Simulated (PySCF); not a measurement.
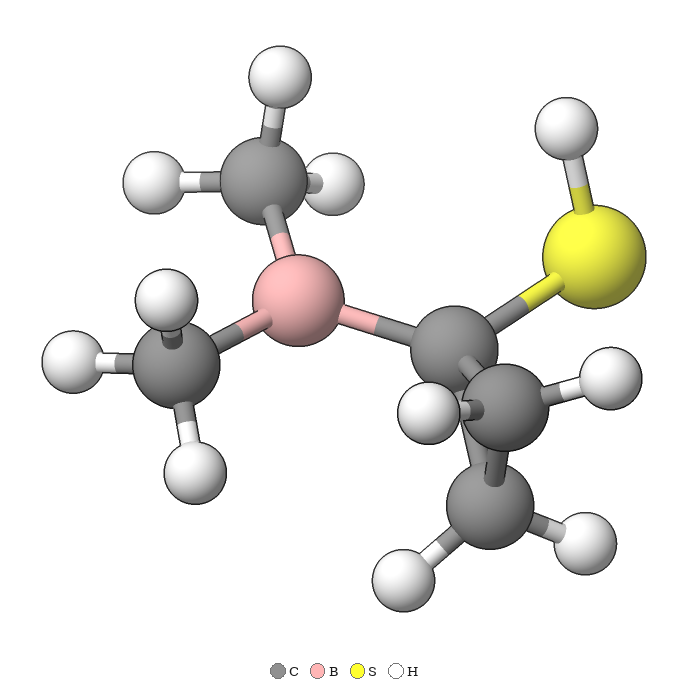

Computed geometry: GFN2-xTB optimisation. No frequency run is at hand to confirm it as a minimum. Properties computed with PBE0/def2-SVPD, gas phase (PySCF 2.14.0). Excitations: vertical, linear response.

> Estimate the mean static polarisability.

92.4 bohr³.

> What is the HOMO energy (Kohn–Sham orbital)?

−6.58 eV.

> What is the HOMO–LUMO gap?

6.00 eV.

> Give the brightest of the 8 lowest singlets at this level.

6.81 eV.

The geometry is semi-empirical. Around B such bond lengths and angles can be off by a tenth of an ångström or more and by several degrees, and values that hang on the shape move with them.

The TDDFT PBE0/def2-SVPD run behind this (18 atoms in its input) took 72 s on one thread (processor not recorded).
